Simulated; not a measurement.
# CaPdC4N4: the cost of one run

Program: an electronic-structure code. Level of theory: DFT PBE, scalar-relativistic, plane waves, PAW. These are calculated values, not measurements.

**1. Starting point**

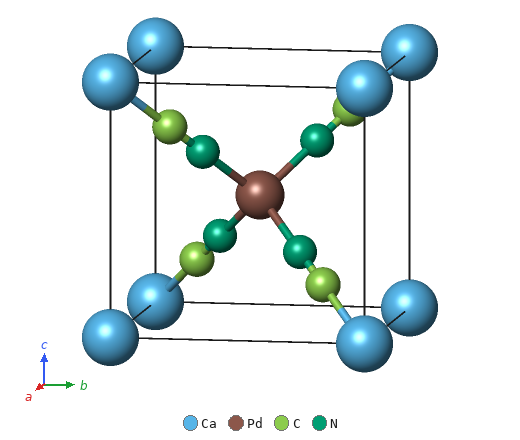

The starting structure, seen slightly off an axis (calcium blue, palladium brown, carbon green, nitrogen teal). Atoms on the faces are drawn again on the opposite ones.

As a file:

```xyz
10
Lattice="6.1268 0.0000 0.0000 0.0000 6.1268 0.0000 0.0000 0.0000 6.1268" Properties=species:S:1:pos:R:3 pbc="T T T"
Ca    0.0000    0.0000    0.0000
Pd    3.0634    3.0634    3.0634
C     1.2159    1.2159    1.2159
C     1.2159    4.9109    4.9109
C     4.9109    1.2159    4.9109
C     4.9109    4.9109    1.2159
N     1.8914    1.8914    1.8914
N     1.8914    4.2354    4.2354
N     4.2354    1.8914    4.2354
N     4.2354    4.2354    1.8914
```

A structure generator made this guess: two interpenetrating cyanide-bridged diamond nets (P-43m, No. 215). Its size is a rough estimate.

**2. A first look at the guess**

Contents of input.yaml:

```yaml
crystal:
  lattice:
    - [6.12684106, 0.0, 0.0]
    - [0.0, 6.12684106, 0.0]
    - [0.0, 0.0, 6.12684106]
  atoms:
    - { symbol: Ca, position: [0.0, 0.0, 0.0] }
    - { symbol: Pd, position: [0.5, 0.5, 0.5] }
    - { symbol: C, position: [0.19845458, 0.19845458, 0.19845458] }
    - { symbol: C, position: [0.19845458, 0.80154542, 0.80154542] }
    - { symbol: C, position: [0.80154542, 0.19845458, 0.80154542] }
    - { symbol: C, position: [0.80154542, 0.80154542, 0.19845458] }
    - { symbol: "N", position: [0.30870712, 0.30870712, 0.30870712] }
    - { symbol: "N", position: [0.30870712, 0.69129288, 0.69129288] }
    - { symbol: "N", position: [0.69129288, 0.30870712, 0.69129288] }
    - { symbol: "N", position: [0.69129288, 0.69129288, 0.30870712] }
basis:
  ecutwfc: 420
kpoints:
  mp_grid: { grid: [4, 4, 4] }
hamiltonian:
  xc: pbe
scf:
  occupations: { method: gaussian, width: 0.1 }
  lower_state_search: "off"
output:
  forces: true
  stress: true
  eigenvalues: true
```

Run with:

```sh
$ dft run input.yaml --threads 1 --pin off --max-ram 2560MiB --backend cpu --events-out ev --progress --plain --runs-dir out
```

**Question.** How long does this run take on 1 thread of Intel Xeon 6975P-C (Granite Rapids), shared host, and how much memory does it need?

About 5 s, with a peak of 0.49 GiB.
